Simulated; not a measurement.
## GeH$_{3}$O$_{2}$F: molecular dynamics (part 1 of 3)

GeH$_{3}$O$_{2}$F, computed with RHF/def2-SVP.

The run did not end well. It belongs to a series of runs on one base structure; here: dynamics from the highest image of the converged band.

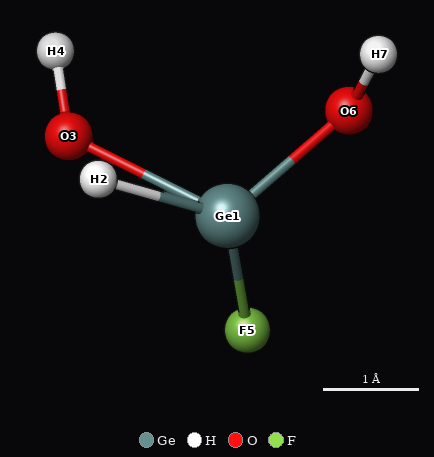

Figure 1. The input geometry (ball-and-stick view, seen at a tilt; atoms are numbered from 1 in the order of the input). Sticks mark near contacts.

### Input
```yaml
crystal:
  periodic: [false, false, false]
  atoms:
    - { symbol: Ge, position_ang: [-0.221867, 0.065259, 0.396349] }
    - { symbol: H, position_ang: [0.903281, 0.010862, 1.582198] }
    - { symbol: O, position_ang: [1.688069, -0.101119, 0.465911] }
    - { symbol: H, position_ang: [2.214203, -0.843743, 0.182576] }
    - { symbol: F, position_ang: [-0.512286, 1.316379, -0.737687] }
    - { symbol: O, position_ang: [-0.846373, -1.310284, -0.480032] }
    - { symbol: H, position_ang: [-1.093828, -2.072853, 0.019686] }
basis:
  gaussian: { orbitals: def2-SVP }
hamiltonian:
  xc: hf
md:
  timestep: 0.5
  n_steps: 93
  ensemble: nve
  temperature: 100.0
  initial_velocities: maxwell_boltzmann
  seed: 8754
```

Hardware: 1 thread of AMD EPYC (Zen 3), 64 GiB of memory available, shared host.

Run as:
```bash
dft run input.yaml --threads 1 --pin off --max-ram 2048MiB --backend cpu --events-out ev --progress --plain --runs-dir out
```

### The program's output
```
Engine: dft, x86_64-unknown-linux-gnu
Functional definition: HF
  exchange = exact_x
  correlation = 0
920 factors; integrals over basis functions are off by at most 3.8e-4 eV
mean field evaluation 1: about -63282.8850 eV, gradient 4.9e1 eV
mean field evaluation 2: about -63282.9278 eV, gradient 4.9e1 eV
mean field evaluation 4: about -63287.3994 eV, gradient 2.9e0 eV
mean field evaluation 8: about -63287.4417 eV, gradient 1.4e-1 eV
mean field -63287.44187809 eV, -2325.7705912511 hartree, gradient 2.5e-5 eV, S^2 0.000000; 0 other end points of the search recorded, 0 dependent functions left out
the calculation of the forces begins
reference -63287.44187809 eV, -2325.7705912511 hartree; 30, 30 occupied and 59, 59 virtual orbitals, 920 factors
md step     0: t =     0.00 fs  T =   100.0 K  F+E_penalty+E_count = -63287.44187809 eV  E_kin = 0.064630 eV  conserved = -63287.37724809 eV  (38 SCF iters)
these checks for a lower state are left out or cut short: starts, cluster_reference, orbital_swaps, neighbouring_geometries, increment
920 factors; integrals over basis functions are off by at most 3.8e-4 eV
mean field evaluation 16: about -63287.4409 eV, gradient 3.0e-4 eV
mean field -63287.44090514 eV, -2325.7705554957 hartree, gradient 3.5e-5 eV, S^2 0.000000; 0 other end points of the search recorded, 0 dependent functions left out
the calculation of the forces begins
reference -63287.44090514 eV, -2325.7705554957 hartree; 30, 30 occupied and 59, 59 virtual orbitals, 920 factors
md step     1: t =     0.50 fs  T =    98.5 K  F+E_penalty+E_count = -63287.44090514 eV  E_kin = 0.063665 eV  conserved = -63287.37723981 eV  (38 SCF iters)
[... from here on the SCF iterations and repeated set-up lines of each step are left out, up to the last step ...]
md step     2: t =     1.00 fs  T =    94.2 K  F+E_penalty+E_count = -63287.43806155 eV  E_kin = 0.060851 eV  conserved = -63287.37721088 eV  (38 SCF iters)
md step     3: t =     1.50 fs  T =    87.6 K  F+E_penalty+E_count = -63287.43381368 eV  E_kin = 0.056647 eV  conserved = -63287.37716687 eV  (37 SCF iters)
md step     4: t =     2.00 fs  T =    80.1 K  F+E_penalty+E_count = -63287.42886186 eV  E_kin = 0.051747 eV  conserved = -63287.37711498 eV  (38 SCF iters)
md step     5: t =     2.50 fs  T =    72.6 K  F+E_penalty+E_count = -63287.42401064 eV  E_kin = 0.046944 eV  conserved = -63287.37706647 eV  (39 SCF iters)
md step     6: t =     3.00 fs  T =    66.5 K  F+E_penalty+E_count = -63287.42002740 eV  E_kin = 0.043001 eV  conserved = -63287.37702592 eV  (37 SCF iters)
md step     7: t =     3.50 fs  T =    62.8 K  F+E_penalty+E_count = -63287.41755408 eV  E_kin = 0.040558 eV  conserved = -63287.37699583 eV  (38 SCF iters)
md step     8: t =     4.00 fs  T =    62.0 K  F+E_penalty+E_count = -63287.41706912 eV  E_kin = 0.040094 eV  conserved = -63287.37697513 eV  (38 SCF iters)
md step     9: t =     4.50 fs  T =    64.9 K  F+E_penalty+E_count = -63287.41890578 eV  E_kin = 0.041946 eV  conserved = -63287.37696026 eV  (38 SCF iters)
md step    10: t =     5.00 fs  T =    71.7 K  F+E_penalty+E_count = -63287.42330868 eV  E_kin = 0.046362 eV  conserved = -63287.37694622 eV  (38 SCF iters)
md step    11: t =     5.50 fs  T =    82.9 K  F+E_penalty+E_count = -63287.43051279 eV  E_kin = 0.053586 eV  conserved = -63287.37692666 eV  (37 SCF iters)
md step    12: t =     6.00 fs  T =    99.0 K  F+E_penalty+E_count = -63287.44084645 eV  E_kin = 0.063953 eV  conserved = -63287.37689359 eV  (37 SCF iters)
md step    13: t =     6.50 fs  T =   120.8 K  F+E_penalty+E_count = -63287.45487503 eV  E_kin = 0.078045 eV  conserved = -63287.37683050 eV  (37 SCF iters)
md step    14: t =     7.00 fs  T =   150.0 K  F+E_penalty+E_count = -63287.47363770 eV  E_kin = 0.096920 eV  conserved = -63287.37671813 eV  (37 SCF iters)
md step    15: t =     7.50 fs  T =   189.5 K  F+E_penalty+E_count = -63287.49897510 eV  E_kin = 0.122445 eV  conserved = -63287.37652969 eV  (37 SCF iters)
md step    16: t =     8.00 fs  T =   244.0 K  F+E_penalty+E_count = -63287.53395902 eV  E_kin = 0.157722 eV  conserved = -63287.37623713 eV  (36 SCF iters)
md step    17: t =     8.50 fs  T =   321.1 K  F+E_penalty+E_count = -63287.58335504 eV  E_kin = 0.207535 eV  conserved = -63287.37582046 eV  (36 SCF iters)
md step    18: t =     9.00 fs  T =   431.2 K  F+E_penalty+E_count = -63287.65398321 eV  E_kin = 0.278696 eV  conserved = -63287.37528696 eV  (38 SCF iters)
md step    19: t =     9.50 fs  T =   587.9 K  F+E_penalty+E_count = -63287.75467274 eV  E_kin = 0.379953 eV  conserved = -63287.37471947 eV  (37 SCF iters)
md step    20: t =    10.00 fs  T =   805.7 K  F+E_penalty+E_count = -63287.89511219 eV  E_kin = 0.520742 eV  conserved = -63287.37437000 eV  (35 SCF iters)
md step    21: t =    10.50 fs  T =  1094.6 K  F+E_penalty+E_count = -63288.08223715 eV  E_kin = 0.707437 eV  conserved = -63287.37479977 eV  (35 SCF iters)
md step    22: t =    11.00 fs  T =  1447.2 K  F+E_penalty+E_count = -63288.31225212 eV  E_kin = 0.935312 eV  conserved = -63287.37694047 eV  (35 SCF iters)
md step    23: t =    11.50 fs  T =  1819.9 K  F+E_penalty+E_count = -63288.55784344 eV  E_kin = 1.176190 eV  conserved = -63287.38165344 eV  (35 SCF iters)
md step    24: t =    12.00 fs  T =  2119.7 K  F+E_penalty+E_count = -63288.75797890 eV  E_kin = 1.369964 eV  conserved = -63287.38801450 eV  (34 SCF iters)
md step    25: t =    12.50 fs  T =  2235.8 K  F+E_penalty+E_count = -63288.83558305 eV  E_kin = 1.445020 eV  conserved = -63287.39056347 eV  (33 SCF iters)
md step    26: t =    13.00 fs  T =  2156.7 K  F+E_penalty+E_count = -63288.77580752 eV  E_kin = 1.393888 eV  conserved = -63287.38191926 eV  (33 SCF iters)
md step    27: t =    13.50 fs  T =  2076.6 K  F+E_penalty+E_count = -63288.71125005 eV  E_kin = 1.342114 eV  conserved = -63287.36913590 eV  (33 SCF iters)
md step    28: t =    14.00 fs  T =  2224.1 K  F+E_penalty+E_count = -63288.81008467 eV  E_kin = 1.437449 eV  conserved = -63287.37263559 eV  (33 SCF iters)
md step    29: t =    14.50 fs  T =  2536.4 K  F+E_penalty+E_count = -63289.02625575 eV  E_kin = 1.639244 eV  conserved = -63287.38701166 eV  (33 SCF iters)
md step    30: t =    15.00 fs  T =  2741.5 K  F+E_penalty+E_count = -63289.16449767 eV  E_kin = 1.771814 eV  conserved = -63287.39268392 eV  (33 SCF iters)
md step    31: t =    15.50 fs  T =  2696.5 K  F+E_penalty+E_count = -63289.13157553 eV  E_kin = 1.742764 eV  conserved = -63287.38881131 eV  (34 SCF iters)
md step    32: t =    16.00 fs  T =  2456.2 K  F+E_penalty+E_count = -63288.97019123 eV  E_kin = 1.587436 eV  conserved = -63287.38275519 eV  (33 SCF iters)
md step    33: t =    16.50 fs  T =  2145.2 K  F+E_penalty+E_count = -63288.76462380 eV  E_kin = 1.386421 eV  conserved = -63287.37820285 eV  (34 SCF iters)
md step    34: t =    17.00 fs  T =  1868.4 K  F+E_penalty+E_count = -63288.58306793 eV  E_kin = 1.207531 eV  conserved = -63287.37553695 eV  (36 SCF iters)
md step    35: t =    17.50 fs  T =  1691.5 K  F+E_penalty+E_count = -63288.46741235 eV  E_kin = 1.093219 eV  conserved = -63287.37419330 eV  (36 SCF iters)
md step    36: t =    18.00 fs  T =  1649.2 K  F+E_penalty+E_count = -63288.43956053 eV  E_kin = 1.065882 eV  conserved = -63287.37367838 eV  (36 SCF iters)
md step    37: t =    18.50 fs  T =  1755.1 K  F+E_penalty+E_count = -63288.50812186 eV  E_kin = 1.134327 eV  conserved = -63287.37379507 eV  (36 SCF iters)
md step    38: t =    19.00 fs  T =  2006.0 K  F+E_penalty+E_count = -63288.67114873 eV  E_kin = 1.296478 eV  conserved = -63287.37467095 eV  (36 SCF iters)
md step    39: t =    19.50 fs  T =  2378.7 K  F+E_penalty+E_count = -63288.91417957 eV  E_kin = 1.537386 eV  conserved = -63287.37679391 eV  (36 SCF iters)
md step    40: t =    20.00 fs  T =  2819.5 K  F+E_penalty+E_count = -63289.20323289 eV  E_kin = 1.822229 eV  conserved = -63287.38100394 eV  (34 SCF iters)
md step    41: t =    20.50 fs  T =  3227.3 K  F+E_penalty+E_count = -63289.47379396 eV  E_kin = 2.085808 eV  conserved = -63287.38798561 eV  (36 SCF iters)
md step    42: t =    21.00 fs  T =  3449.8 K  F+E_penalty+E_count = -63289.62561367 eV  E_kin = 2.229588 eV  conserved = -63287.39602524 eV  (34 SCF iters)
md step    43: t =    21.50 fs  T =  3344.5 K  F+E_penalty+E_count = -63289.55828037 eV  E_kin = 2.161548 eV  conserved = -63287.39673242 eV  (34 SCF iters)
md step    44: t =    22.00 fs  T =  2967.2 K  F+E_penalty+E_count = -63289.29718187 eV  E_kin = 1.917675 eV  conserved = -63287.37950688 eV  (34 SCF iters)
md step    45: t =    22.50 fs  T =  2706.1 K  F+E_penalty+E_count = -63289.10932786 eV  E_kin = 1.748941 eV  conserved = -63287.36038728 eV  (34 SCF iters)
md step    46: t =    23.00 fs  T =  2909.9 K  F+E_penalty+E_count = -63289.25215079 eV  E_kin = 1.880693 eV  conserved = -63287.37145812 eV  (34 SCF iters)
md step    47: t =    23.50 fs  T =  3380.9 K  F+E_penalty+E_count = -63289.57807444 eV  E_kin = 2.185064 eV  conserved = -63287.39301043 eV  (35 SCF iters)
md step    48: t =    24.00 fs  T =  3674.8 K  F+E_penalty+E_count = -63289.77232454 eV  E_kin = 2.375024 eV  conserved = -63287.39730081 eV  (34 SCF iters)
md step    49: t =    24.50 fs  T =  3629.6 K  F+E_penalty+E_count = -63289.73588424 eV  E_kin = 2.345785 eV  conserved = -63287.39009888 eV  (34 SCF iters)
md step    50: t =    25.00 fs  T =  3353.8 K  F+E_penalty+E_count = -63289.54977465 eV  E_kin = 2.167541 eV  conserved = -63287.38223324 eV  (34 SCF iters)
md step    51: t =    25.50 fs  T =  3012.1 K  F+E_penalty+E_count = -63289.32387671 eV  E_kin = 1.946719 eV  conserved = -63287.37715755 eV  (39 SCF iters)
md step    52: t =    26.00 fs  T =  2724.0 K  F+E_penalty+E_count = -63289.13506303 eV  E_kin = 1.760519 eV  conserved = -63287.37454355 eV  (39 SCF iters)
md step    53: t =    26.50 fs  T =  2555.7 K  F+E_penalty+E_count = -63289.02519473 eV  E_kin = 1.651753 eV  conserved = -63287.37344215 eV  (38 SCF iters)
md step    54: t =    27.00 fs  T =  2536.9 K  F+E_penalty+E_count = -63289.01283054 eV  E_kin = 1.639585 eV  conserved = -63287.37324576 eV  (39 SCF iters)
md step    55: t =    27.50 fs  T =  2673.4 K  F+E_penalty+E_count = -63289.10165468 eV  E_kin = 1.727825 eV  conserved = -63287.37382918 eV  (39 SCF iters)
md step    56: t =    28.00 fs  T =  2950.2 K  F+E_penalty+E_count = -63289.28226754 eV  E_kin = 1.906732 eV  conserved = -63287.37553586 eV  (39 SCF iters)
md step    57: t =    28.50 fs  T =  3323.8 K  F+E_penalty+E_count = -63289.52728782 eV  E_kin = 2.148155 eV  conserved = -63287.37913325 eV  (39 SCF iters)
md step    58: t =    29.00 fs  T =  3706.6 K  F+E_penalty+E_count = -63289.78101533 eV  E_kin = 2.395576 eV  conserved = -63287.38543927 eV  (37 SCF iters)
md step    59: t =    29.50 fs  T =  3956.9 K  F+E_penalty+E_count = -63289.95100269 eV  E_kin = 2.557356 eV  conserved = -63287.39364716 eV  (38 SCF iters)
md step    60: t =    30.00 fs  T =  3916.1 K  F+E_penalty+E_count = -63289.92851898 eV  E_kin = 2.530986 eV  conserved = -63287.39753289 eV  (35 SCF iters)
md step    61: t =    30.50 fs  T =  3558.9 K  F+E_penalty+E_count = -63289.68630417 eV  E_kin = 2.300116 eV  conserved = -63287.38618827 eV  (37 SCF iters)
md step    62: t =    31.00 fs  T =  3167.5 K  F+E_penalty+E_count = -63289.41307579 eV  E_kin = 2.047176 eV  conserved = -63287.36590002 eV  (34 SCF iters)
md step    63: t =    31.50 fs  T =  3130.4 K  F+E_penalty+E_count = -63289.39064977 eV  E_kin = 2.023170 eV  conserved = -63287.36747969 eV  (35 SCF iters)
md step    64: t =    32.00 fs  T =  3425.9 K  F+E_penalty+E_count = -63289.60099011 eV  E_kin = 2.214177 eV  conserved = -63287.38681332 eV  (35 SCF iters)
md step    65: t =    32.50 fs  T =  3678.5 K  F+E_penalty+E_count = -63289.77231235 eV  E_kin = 2.377393 eV  conserved = -63287.39491984 eV  (38 SCF iters)
md step    66: t =    33.00 fs  T =  3662.4 K  F+E_penalty+E_count = -63289.75740342 eV  E_kin = 2.367021 eV  conserved = -63287.39038267 eV  (38 SCF iters)
md step    67: t =    33.50 fs  T =  3421.3 K  F+E_penalty+E_count = -63289.59447444 eV  E_kin = 2.211162 eV  conserved = -63287.38331217 eV  (38 SCF iters)
md step    68: t =    34.00 fs  T =  3092.9 K  F+E_penalty+E_count = -63289.37718719 eV  E_kin = 1.998955 eV  conserved = -63287.37823178 eV  (39 SCF iters)
md step    69: t =    34.50 fs  T =  2792.4 K  F+E_penalty+E_count = -63289.18011458 eV  E_kin = 1.804755 eV  conserved = -63287.37535943 eV  (39 SCF iters)
md step    70: t =    35.00 fs  T =  2590.3 K  F+E_penalty+E_count = -63289.04800438 eV  E_kin = 1.674088 eV  conserved = -63287.37391622 eV  (39 SCF iters)
md step    71: t =    35.50 fs  T =  2523.4 K  F+E_penalty+E_count = -63289.00424284 eV  E_kin = 1.630897 eV  conserved = -63287.37334535 eV  (39 SCF iters)
md step    72: t =    36.00 fs  T =  2606.8 K  F+E_penalty+E_count = -63289.05823699 eV  E_kin = 1.684748 eV  conserved = -63287.37348860 eV  (39 SCF iters)
md step    73: t =    36.50 fs  T =  2836.0 K  F+E_penalty+E_count = -63289.20750127 eV  E_kin = 1.832930 eV  conserved = -63287.37457089 eV  (39 SCF iters)
md step    74: t =    37.00 fs  T =  3182.9 K  F+E_penalty+E_count = -63289.43430775 eV  E_kin = 2.057106 eV  conserved = -63287.37720150 eV  (38 SCF iters)
md step    75: t =    37.50 fs  T =  3581.8 K  F+E_penalty+E_count = -63289.69717341 eV  E_kin = 2.314898 eV  conserved = -63287.38227515 eV  (38 SCF iters)
md step    76: t =    38.00 fs  T =  3914.5 K  F+E_penalty+E_count = -63289.92000642 eV  E_kin = 2.529918 eV  conserved = -63287.39008872 eV  (37 SCF iters)
md step    77: t =    38.50 fs  T =  4018.8 K  F+E_penalty+E_count = -63289.99464304 eV  E_kin = 2.597326 eV  conserved = -63287.39731694 eV  (38 SCF iters)
md step    78: t =    39.00 fs  T =  3787.2 K  F+E_penalty+E_count = -63289.84105765 eV  E_kin = 2.447636 eV  conserved = -63287.39342142 eV  (35 SCF iters)
md step    79: t =    39.50 fs  T =  3376.8 K  F+E_penalty+E_count = -63289.55493896 eV  E_kin = 2.182425 eV  conserved = -63287.37251419 eV  (34 SCF iters)
md step    80: t =    40.00 fs  T =  3223.2 K  F+E_penalty+E_count = -63289.44466013 eV  E_kin = 2.083145 eV  conserved = -63287.36151499 eV  (35 SCF iters)
md step    81: t =    40.50 fs  T =  3521.5 K  F+E_penalty+E_count = -63289.65609111 eV  E_kin = 2.275976 eV  conserved = -63287.38011535 eV  (36 SCF iters)
md step    82: t =    41.00 fs  T =  3927.4 K  F+E_penalty+E_count = -63289.93499818 eV  E_kin = 2.538251 eV  conserved = -63287.39674682 eV  (35 SCF iters)
md step    83: t =    41.50 fs  T =  4059.4 K  F+E_penalty+E_count = -63290.01907792 eV  E_kin = 2.623616 eV  conserved = -63287.39546192 eV  (35 SCF iters)
md step    84: t =    42.00 fs  T =  3871.7 K  F+E_penalty+E_count = -63289.88925184 eV  E_kin = 2.502256 eV  conserved = -63287.38699577 eV  (39 SCF iters)
md step    85: t =    42.50 fs  T =  3515.3 K  F+E_penalty+E_count = -63289.65175279 eV  E_kin = 2.271920 eV  conserved = -63287.37983258 eV  (38 SCF iters)
md step    86: t =    43.00 fs  T =  3147.7 K  F+E_penalty+E_count = -63289.40996459 eV  E_kin = 2.034343 eV  conserved = -63287.37562201 eV  (38 SCF iters)
md step    87: t =    43.50 fs  T =  2870.9 K  F+E_penalty+E_count = -63289.22901971 eV  E_kin = 1.855444 eV  conserved = -63287.37357551 eV  (39 SCF iters)
md step    88: t =    44.00 fs  T =  2737.6 K  F+E_penalty+E_count = -63289.14214025 eV  E_kin = 1.769312 eV  conserved = -63287.37282790 eV  (40 SCF iters)
md step    89: t =    44.50 fs  T =  2767.8 K  F+E_penalty+E_count = -63289.16183252 eV  E_kin = 1.788820 eV  conserved = -63287.37301298 eV  (39 SCF iters)
md step    90: t =    45.00 fs  T =  2956.3 K  F+E_penalty+E_count = -63289.28498260 eV  E_kin = 1.910679 eV  conserved = -63287.37430383 eV  (39 SCF iters)
md step    91: t =    45.50 fs  T =  3269.4 K  F+E_penalty+E_count = -63289.49038681 eV  E_kin = 2.113013 eV  conserved = -63287.37737430 eV  (36 SCF iters)
these checks for a lower state are left out or cut short: starts, cluster_reference, orbital_swaps, neighbouring_geometries, increment
920 factors; integrals over basis functions are off by at most 7.5e-4 eV
mean field -63289.72958623 eV, -2325.8546629745 hartree, gradient 4.9e-5 eV, S^2 0.000000; 0 other end points of the search recorded, 0 dependent functions left out
the calculation of the forces begins
reference -63289.72958623 eV, -2325.8546629745 hartree; 30, 30 occupied and 59, 59 virtual orbitals, 920 factors
md step    92: t =    46.00 fs  T =  3630.6 K  F+E_penalty+E_count = -63289.72958623 eV  E_kin = 2.346442 eV  conserved = -63287.38314453 eV  (36 SCF iters)
these checks for a lower state are left out or cut short: starts, cluster_reference, orbital_swaps, neighbouring_geometries, increment
921 factors; integrals over basis functions are off by at most 7.3e-4 eV
mean field evaluation 768: about -63289.8193 eV, gradient 3.7e0 eV
```

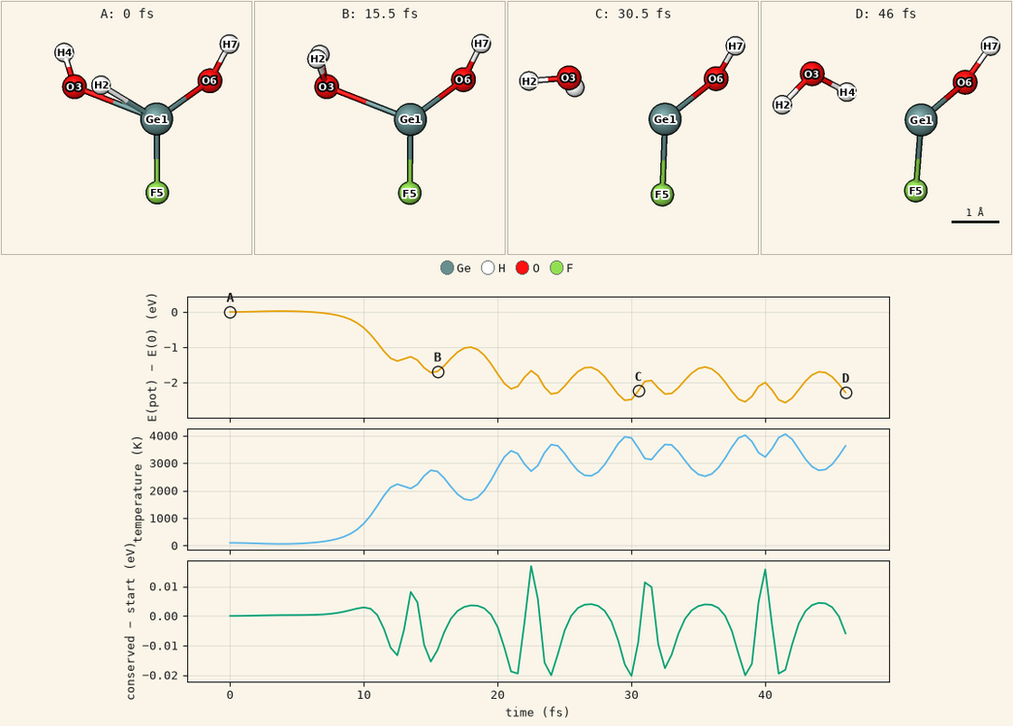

Figure 2. Frames of the molecular dynamics (ball-and-stick, seen at a tilt) above the curves, on which the letters mark them. The trajectory kept here has 93 frames over 46 fs. The temperature starts at 100 K, ranges from 62 to 4059 K and averages 3280 K over the second half. The potential energy ends 2.288 eV below its first value. The conserved quantity stays within 0.037 eV. After an unweighted best fit of the last frame on the first, the root-mean-square displacement is 0.70 Å, and H2 has moved furthest (1.23 Å).

```
mean field -63289.91636434 eV, -2325.8615269434 hartree, gradient 4.9e-5 eV, S^2 0.000000; 0 other end points of the search recorded, 0 dependent functions left out
the calculation of the forces begins
reference -63289.91636434 eV, -2325.8615269434 hartree; 30, 30 occupied and 59, 59 virtual orbitals, 921 factors
921 factors; integrals over basis functions are off by at most 7.3e-4 eV
```

Cost: the run behind this (7 atoms in its input) was stopped at its time limit after 4.4 min of wall time on one thread of AMD EPYC 7R43 (Zen 3). The machine was shared, and the program was a development build.
